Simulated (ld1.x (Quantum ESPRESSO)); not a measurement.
**Pseudopotential generation for Cd: TM, PBE**

Do these settings give a usable potential? It is generated, then checked for transferability, scattering, ghosts and hardness.

The numbers are computed with ld1.x (Quantum ESPRESSO) 7.5 (PBE, scalar-relativistic, spin-unpolarised reference atom).

**1. The design**

Typed settings, in words:

```json
{
 "element": "cadmium (Cd, Z = 48)",
 "type": "norm-conserving Troullier–Martins (Kleinman–Bylander form)",
 "frozen core": "[Kr]",
 "valence charge": "12",
 "reference configuration": "4d10 5s0 5p0 (charge +2)",
 "partial waves": "5s (bound, empty): rc 2.20 bohr; 4d (bound): rc 1.00 bohr; 5p (bound, empty): rc 2.65 bohr",
 "local potential": "the p channel",
 "core correction": "not asked for"
}
```

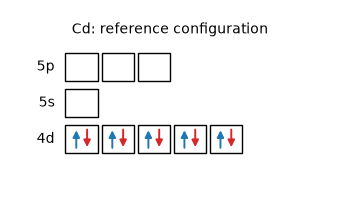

The outer shells as boxes. The arrows follow Hund's rule for the drawing; the calculation itself is spin-unpolarised.

The nodes and maxima of the atom's own shells, from an earlier all-electron run, set the scale for the radii.

All-electron outer shells of the reference configuration (PBE, scalar-relativistic, ld1.x):

| shell | level (eV) | outermost node (bohr) | outermost maximum (bohr) |
| --- | --- | --- | --- |
| 4p | -85.90 | 0.43 | 0.84 |
| 4d | -30.44 | 0.42 | 0.98 |
| 5s | -21.31 | 1.06 | 2.15 |
| 5p | -14.59 | 1.18 | 2.60 |
| 4f | -3.82 | – | 6.23 |

**2. The generation run**

Contents of Cd.in:

```
 &input
   title='Cd', zed=48., rel=1, dft='PBE', iswitch=3,
   config='[Kr] 4d10 5s0 5p0',
   nld=3, rlderiv=2.90, eminld=-4.0, emaxld=5.0, deld=0.02
 /
 &inputp
   pseudotype=2, tm=.true., lloc=1,
   nlcc=.false.,
   file_pseudopw='Cd.UPF', file_wfcaegen='ae.wfc', file_wfcncgen='nc.wfc', file_beta='beta', file_chi='chi'
 /
3
5S  1  0   0.00   0.00  2.20  2.20  0.0
4D  3  2  10.00   0.00  1.00  1.00  0.0
5P  2  1   0.00   0.00  2.65  2.65  0.0
 &test
   configts(1)='4d10 5s0 5p0'
 /
```

The run is started by

```console
$ ld1.x < Cd.in > Cd.out
```

What the program wrote to Cd.out (without the banner and most projector matrices):

```text
     Program LD1 v.7.5
     --------------------------- All-electron run ----------------------------

     Cd
     scalar relativistic calculation

     atomic number is 48.00
     dft =PBE   lsd =0 sic =0 latt =0  beta=0.20 tr2=1.0E-14
     Exchange-correlation= PBE
                           (   1   4   3   4   0   0   0)
     mesh =1239 r(mesh) =  99.86297 a.u. xmin = -7.00 dx = 0.01250
     1 Ry =  13.60569312 eV, c = 137.03599908

     n l     nl                  e(Ry)          e(Ha)          e(eV)
     1 0     1S 1( 2.00)     -1951.0035      -975.5017    -26544.7546
     2 0     2S 1( 2.00)      -290.8194      -145.4097     -3956.7999
     2 1     2P 1( 6.00)      -261.0868      -130.5434     -3552.2669
     3 0     3S 1( 2.00)       -55.3274       -27.6637      -752.7679
     3 1     3P 1( 6.00)       -45.5742       -22.7871      -620.0682
     4 0     4S 1( 2.00)        -9.1745        -4.5872      -124.8250
     4 1     4P 1( 6.00)        -6.3135        -3.1567       -85.8994
     3 2     3D 1(10.00)       -30.3122       -15.1561      -412.4182
     4 2     4D 1(10.00)        -2.2376        -1.1188       -30.4435
     5 0     5S 1( 0.00)        -1.5666        -0.7833       -21.3144
     5 1     5P 1( 0.00)        -1.0727        -0.5363       -14.5944

     final scf error:  7.0E-15 reached in  36 iterations

     Etot =  -11187.373385 Ry,   -5593.686692 Ha, -152211.969123 eV

     Ekin =   11641.504329 Ry,    5820.752164 Ha,  158390.735386 eV
     Encl =  -26986.257760 Ry,  -13493.128880 Ha, -367166.741622 eV
     Eh   =    4465.110537 Ry,    2232.555269 Ha,   60750.923728 eV
     Exc  =    -307.730490 Ry,    -153.865245 Ha,   -4186.886615 eV

     normalization and overlap integrals

     s(1S/1S) =  1.000000  <r> =   0.0304  <r2> =    0.0012  r(max) =   0.0196
     s(2S/2S) =  1.000000  <r> =   0.1317  <r2> =    0.0204  r(max) =   0.1112
     s(2P/2P) =  1.000000  <r> =   0.1149  <r2> =    0.0161  r(max) =   0.0888
     s(3S/3S) =  1.000000  <r> =   0.3583  <r2> =    0.1468  r(max) =   0.3259
     s(3P/3P) =  1.000000  <r> =   0.3571  <r2> =    0.1480  r(max) =   0.3178
     s(4S/4S) =  1.000000  <r> =   0.8795  <r2> =    0.8763  r(max) =   0.7916
     s(4P/4P) =  1.000000  <r> =   0.9600  <r2> =    1.0555  r(max) =   0.8427
     s(3D/3D) =  1.000000  <r> =   0.3347  <r2> =    0.1333  r(max) =   0.2668
     s(4D/4D) =  1.000000  <r> =   1.2520  <r2> =    1.8801  r(max) =   0.9790
     s(5S/5S) =  1.000000  <r> =   2.4708  <r2> =    6.8795  r(max) =   2.1518
     s(5P/5P) =  1.000000  <r> =   3.0058  <r2> =   10.2029  r(max) =   2.5956

     ------------------------ End of All-electron run ------------------------

     --------------------- Generating NC pseudopotential ---------------------

      Generating local pot.: lloc=1, matching radius rcloc =   2.6500

      Wfc   5S  rcut= 2.179  Using Troullier-Martins method

      Wfc   4D  rcut= 1.004  Using Troullier-Martins method

     ------------------- End of pseudopotential generation -------------------

     [... the all-electron block is printed once more ...]


     Computing logarithmic derivative in   2.88657
     Computing logarithmic derivative in   2.88657
     Computing the partial wave expansion
     R is outside the sphere for l=    0 j= 0.00
       no projector for channel:   1
     R is outside the sphere for l=    2 j= 0.00

     ---------------------- Testing the pseudopotential ----------------------

     Cd
     scalar relativistic calculation

     atomic number is 48.00   valence charge is 12.00
     dft =PBE   lsd =0 sic =0 latt =0  beta=0.20 tr2=1.0E-14
     mesh =1239 r(mesh) =  99.86297 xmin = -7.00 dx = 0.01250

     n l     nl             e AE (Ry)        e PS (Ry)    De AE-PS (Ry)
     3 2     4D   1(10.00)       -2.23756       -2.23749       -0.00006
     1 0     5S   1( 0.00)       -1.56658       -1.56658        0.00000
     2 1     5P   1( 0.00)       -1.07267       -1.07267        0.00000

     eps = 1.4E-15  iter =  6

     Etot =  -11187.373385 Ry,   -5593.686692 Ha, -152211.969123 eV
     Etotps =   -90.847788 Ry,     -45.423894 Ha,   -1236.047130 eV

     Ekin =      79.883639 Ry,      39.941819 Ha,    1086.872275 eV
     Encl =    -139.862681 Ry,     -69.931340 Ha,   -1902.928712 eV
     Ehrt =      72.125294 Ry,      36.062647 Ha,     981.314621 eV
     Ecxc =     -12.270421 Ry,      -6.135210 Ha,    -166.947583 eV
     Epseu=     -90.723620 Ry,     -45.361810 Ha,   -1234.357731 eV

     ---------------------- End of pseudopotential test ----------------------
```

Run time: 1.2 s. Hardware: 1 thread of Neoverse-V2, shared host. (Generation and the later configuration tests together.)

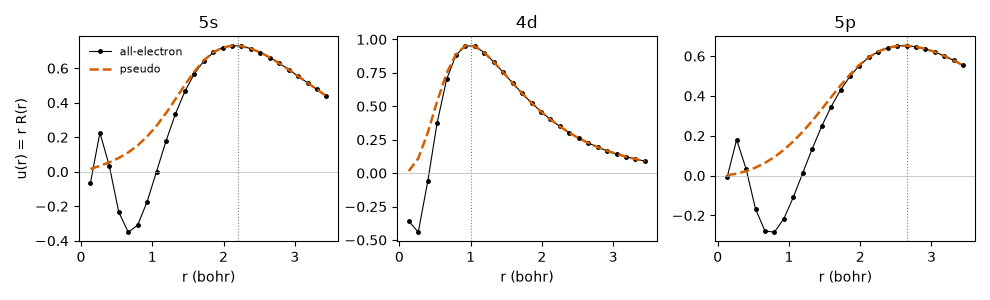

Bound waves of the atom and their pseudo partners (5s, 4d, 5p), with the matching radii dotted. The curves join 26 sampled radii, too few to resolve the innermost nodes.

**3. Testing the new file in other configurations**

Contents of Cd.test.in:

```
 &input
   title='Cd', zed=48., rel=1, dft='PBE', iswitch=2,
   config='[Kr] 4d10 5s0 5p0'
 /
 &test
   file_pseudo='Cd.UPF', nconf=8,
   configts(1)='4d10 5s0 5p0',
   configts(2)='4d10 5s2 5p0',
   configts(3)='4d10 5s1 5p0',
   configts(4)='4d9 5s0 5p0',
   configts(5)='4d10 5s1.5 5p0',
   configts(6)='4d9 5s2 5p0',
   configts(7)='4d10 5s1 5p1',
   configts(8)='4d8 5s0 5p0'
 /
```

The run is started by

```console
$ ld1.x < Cd.test.in > Cd.test.out
```

Cd.test.out, the pseudopotential blocks, each with the warnings that came before it:

```text
     ---------------------- Testing the pseudopotential ----------------------

     Cd
     scalar relativistic calculation

     atomic number is 48.00   valence charge is 12.00
     dft =PBE   lsd =0 sic =0 latt =0  beta=0.20 tr2=1.0E-14
     mesh =1239 r(mesh) =  99.86297 xmin = -7.00 dx = 0.01250

     n l     nl             e AE (Ry)        e PS (Ry)    De AE-PS (Ry)
     3 2     4D   1(10.00)       -2.23756       -2.23749       -0.00006
     1 0     5S   1( 0.00)       -1.56658       -1.56658        0.00000
     2 1     5P   1( 0.00)       -1.07267       -1.07267        0.00000

     eps = 4.3E-17  iter =  6

     Etot =  -11187.373385 Ry,   -5593.686692 Ha, -152211.969123 eV
     Etotps =   -90.847788 Ry,     -45.423894 Ha,   -1236.047121 eV

     Ekin =      79.883639 Ry,      39.941820 Ha,    1086.872278 eV
     Encl =    -139.862680 Ry,     -69.931340 Ha,   -1902.928709 eV
     Ehrt =      72.125294 Ry,      36.062647 Ha,     981.314618 eV
     Ecxc =     -12.270421 Ry,      -6.135210 Ha,    -166.947582 eV
     Epseu=     -90.723620 Ry,     -45.361810 Ha,   -1234.357726 eV

     ---------------------- End of pseudopotential test ----------------------

     ---------------------- Testing the pseudopotential ----------------------

     Cd
     [...]
     n l     nl             e AE (Ry)        e PS (Ry)    De AE-PS (Ry)
     3 2     4D   1(10.00)       -0.86235       -0.86857        0.00621  !
     1 0     5S   1( 2.00)       -0.41595       -0.41929        0.00334
     2 1     5P   1( 0.00)       -0.08698       -0.08835        0.00137

     eps = 6.5E-15  iter = 24

     Etot =  -11189.313619 Ry,   -5594.656809 Ha, -152238.367353 eV
     Etotps =   -92.793451 Ry,     -46.396725 Ha,   -1262.519212 eV
     dEtot_ae =      -1.940234 Ry
     dEtot_ps =      -1.945663 Ry,   Delta E=       0.005429 Ry

     [...]
     ---------------------- End of pseudopotential test ----------------------

     ---------------------- Testing the pseudopotential ----------------------

     Cd
     [...]
     n l     nl             e AE (Ry)        e PS (Ry)    De AE-PS (Ry)
     3 2     4D   1(10.00)       -1.50745       -1.51116        0.00371
     1 0     5S   1( 1.00)       -0.95974       -0.96275        0.00301
     2 1     5P   1( 0.00)       -0.54202       -0.54404        0.00202

     eps = 7.0E-15  iter = 28

     Etot =  -11188.632128 Ry,   -5594.316064 Ha, -152229.095197 eV
     Etotps =   -92.108447 Ry,     -46.054224 Ha,   -1253.199269 eV
     dEtot_ae =      -1.258743 Ry
     dEtot_ps =      -1.260660 Ry,   Delta E=       0.001916 Ry

     [...]
     ---------------------- End of pseudopotential test ----------------------

     ---------------------- Testing the pseudopotential ----------------------

     Cd
     [...]
     n l     nl             e AE (Ry)        e PS (Ry)    De AE-PS (Ry)
     3 2     4D   1( 9.00)       -3.36791       -3.40838        0.04047  !
     1 0     5S   1( 0.00)       -2.37125       -2.37188        0.00063
     2 1     5P   1( 0.00)       -1.77919       -1.77418       -0.00501  !

     eps = 7.9E-15  iter =  7

     Etot =  -11184.579779 Ry,   -5592.289889 Ha, -152173.960183 eV
     Etotps =   -88.034555 Ry,     -44.017278 Ha,   -1197.771142 eV
     dEtot_ae =       2.793606 Ry
     dEtot_ps =       2.813233 Ry,   Delta E=      -0.019627 Ry

     [...]
     ---------------------- End of pseudopotential test ----------------------

     ---------------------- Testing the pseudopotential ----------------------

     Cd
     [...]
     n l     nl             e AE (Ry)        e PS (Ry)    De AE-PS (Ry)
     3 2     4D   1(10.00)       -1.17254       -1.17777        0.00523  !
     1 0     5S   1( 1.50)       -0.67852       -0.68202        0.00349
     2 1     5P   1( 0.00)       -0.30181       -0.30383        0.00202

     eps = 9.4E-15  iter = 27

     Etot =  -11189.040914 Ry,   -5594.520457 Ha, -152234.657016 eV
     Etotps =   -92.518960 Ry,     -46.259480 Ha,   -1258.784579 eV
     dEtot_ae =      -1.667529 Ry
     dEtot_ps =      -1.671172 Ry,   Delta E=       0.003643 Ry

     [...]
     ---------------------- End of pseudopotential test ----------------------

     ---------------------- Testing the pseudopotential ----------------------

     Cd
     [...]
     n l     nl             e AE (Ry)        e PS (Ry)    De AE-PS (Ry)
     3 2     4D   1( 9.00)       -1.80616       -1.84505        0.03889  !
     1 0     5S   1( 2.00)       -1.07221       -1.07383        0.00162
     2 1     5P   1( 0.00)       -0.61331       -0.61213       -0.00118

     eps = 9.4E-15  iter = 24

     Etot =  -11187.992505 Ry,   -5593.996252 Ha, -152220.392685 eV
     Etotps =   -91.449932 Ry,     -45.724966 Ha,   -1244.239710 eV
     dEtot_ae =      -0.619120 Ry
     dEtot_ps =      -0.602144 Ry,   Delta E=      -0.016976 Ry

     [...]
     ---------------------- End of pseudopotential test ----------------------

     ---------------------- Testing the pseudopotential ----------------------

     Cd
     [...]
     n l     nl             e AE (Ry)        e PS (Ry)    De AE-PS (Ry)
     3 2     4D   1(10.00)       -1.00419       -1.00926        0.00507  !
     1 0     5S   1( 1.00)       -0.50918       -0.51167        0.00249
     2 1     5P   1( 1.00)       -0.15257       -0.15368        0.00111

     eps = 7.1E-15  iter = 26

     Etot =  -11188.970706 Ry,   -5594.485353 Ha, -152233.701793 eV
     Etotps =   -92.448817 Ry,     -46.224409 Ha,   -1257.830236 eV
     dEtot_ae =      -1.597322 Ry
     dEtot_ps =      -1.601029 Ry,   Delta E=       0.003708 Ry

     [...]
     ---------------------- End of pseudopotential test ----------------------

     Warning: n=3, l=2 expected 0 nodes, found 1
     ---------------------- Testing the pseudopotential ----------------------

     Cd
     [...]
     n l     nl             e AE (Ry)        e PS (Ry)    De AE-PS (Ry)
     3 2     4D   1( 8.00)       -4.59522       -4.68277        0.08755  !
     1 0     5S   1( 0.00)       -3.24650       -3.26145        0.01495  !
     2 1     5P   1( 0.00)       -2.56540       -2.55902       -0.00638  !

     eps = 9.9E-15  iter =  7

     Etot =  -11180.606266 Ry,   -5590.303133 Ha, -152119.897787 eV
     Etotps =   -83.996584 Ry,     -41.998292 Ha,   -1142.831740 eV
     dEtot_ae =       6.767118 Ry
     dEtot_ps =       6.851204 Ry,   Delta E=      -0.084086 Ry

     [...]
     ---------------------- End of pseudopotential test ----------------------
```

The tests as a table, with energies relative to 4d10 5s0 5p0. A star marks tests that logged a warning.

| valence configuration | charge | ΔE all-electron (eV) | error AE − PS (meV) |
| --- | --- | --- | --- |
| 4d10 5s2 5p0 | 0 | -26.398 | +74 |
| 4d10 5s1 5p0 | +1 | -17.126 | +26 |
| 4d9 5s0 5p0 | +3 | 38.009 | -267 |
| 4d10 5s1.5 5p0 | +0.5 | -22.688 | +50 |
| 4d9 5s2 5p0 | +1 | -8.424 | -231 |
| 4d10 5s1 5p1 | 0 | -21.733 | +50 |
| 4d8 5s0 5p0 * | +4 | 92.071 | -1144 |

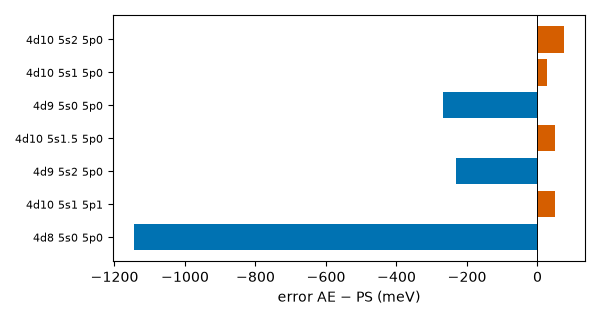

Error of the potential in each test configuration.

**4. Does it scatter like the atom?**

Taken from the files of the generation run. The phase is arctan(r·u′/u) with u = r·R, unwrapped, with energies in Ry. A pole is an energy at which the radial function vanishes at the test radius. The pseudo phase is shifted by a multiple of π to meet the all-electron one at the reference energy. Levels narrower than the energy grid can be missing from the poles. The last column is the largest difference on the grid between −1 and +1 Ry.

| channel | radius (bohr) | reference (Ry) | poles AE | poles PS | window around the reference with phases within 0.05 rad (Ry) | largest difference near zero (rad) |
| --- | --- | --- | --- | --- | --- | --- |
| s | 2.89 | -1.57 | -0.52 | -0.57, 2.55 | below 0.4 | 0.133 |
| p | 2.89 | -1.07 | 0.55 | 0.48 | below 1.8 | 0.014 |
| d | 2.89 | -2.24 | -2.16, 2.54 | -2.16, 3.77 | below -0.8 | 0.737 |

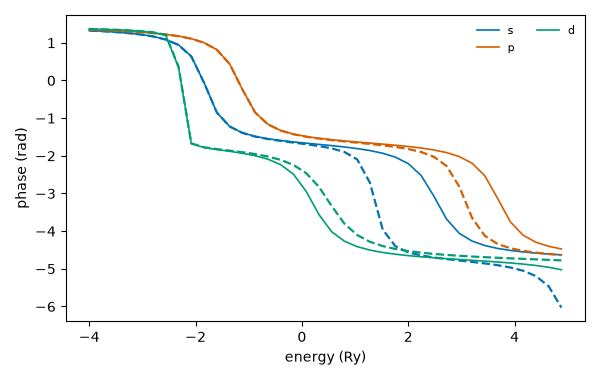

Phases by channel: all-electron solid, pseudo dashed.

**5. Cutoff and ghost test in a Bessel basis**

A separate test, outside the generator: the pseudo-atom's Hamiltonian at the reference potential is diagonalised in spherical Bessel functions j_l(qr) that vanish at 20 bohr, with q² up to the cutoff.

All-electron valence levels (Ry): 5s -1.5666, 4d -2.2376, 5p -1.0727. The lowest levels of each channel (Ry) by cutoff; the last column sums, over occupied levels, occupation times the distance from the level at 400 Ry. A positive value at high cutoff is not a bound level.

```csv
cutoff (Ry),s #1,d #1,p #1,f #1,Σ f·Δε (mRy)
8,-1.5579,-0.6721,-1.0688,-0.2750,15654.9
21,-1.5655,-1.1245,-1.0725,-0.2750,11130.8
40,-1.5665,-2.0297,-1.0727,-0.2750,2078.0
70,-1.5666,-2.2260,-1.0727,-0.2750,115.5
110,-1.5666,-2.2369,-1.0727,-0.2750,6.7
160,-1.5666,-2.2375,-1.0727,-0.2750,0.7
200,-1.5666,-2.2375,-1.0727,-0.2750,0.6
400,-1.5666,-2.2376,-1.0727,-0.2750,0.0
```

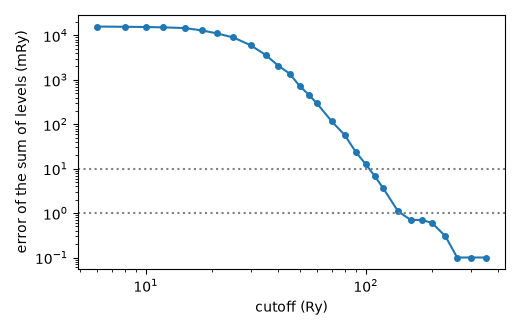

Occupation-weighted error of the valence levels against the cutoff; the dotted lines mark 10 and 1 mRy.

The sum stays within 10 mRy from 110 Ry and within 1 mRy from 160 Ry. The sum leaves out empty levels, which can need more. Ghost test: no level below the all-electron spectrum of its channel (s, d, p, f tested).

**6. Results**

```
                                                quantity                                                    value
               cutoffs for 10 and 1 mRy, occupied levels                                        110 Ry and 160 Ry
                                            bound ghosts                                               none found
                            largest test error (AE − PS)  -1144 meV, for 4d8 5s0 5p0 (this test logged a warning)
largest phase difference near zero energy, channels read                                                0.737 rad
```

By total energies transferability is poor: the largest error is 1144 meV on 92.1 eV, for 4d8 5s0 5p0. That test lies far up in energy; among those under 40 eV, nearer to bonding, the largest error is 267 meV. It counts as hard, with 110 Ry needed at the looser tolerance. It is free of bound ghosts as far as tested. Near zero energy the largest phase difference among the channels read is 0.74 rad, in the d channel. These are tests on the free atom; a crystal test is still owed.
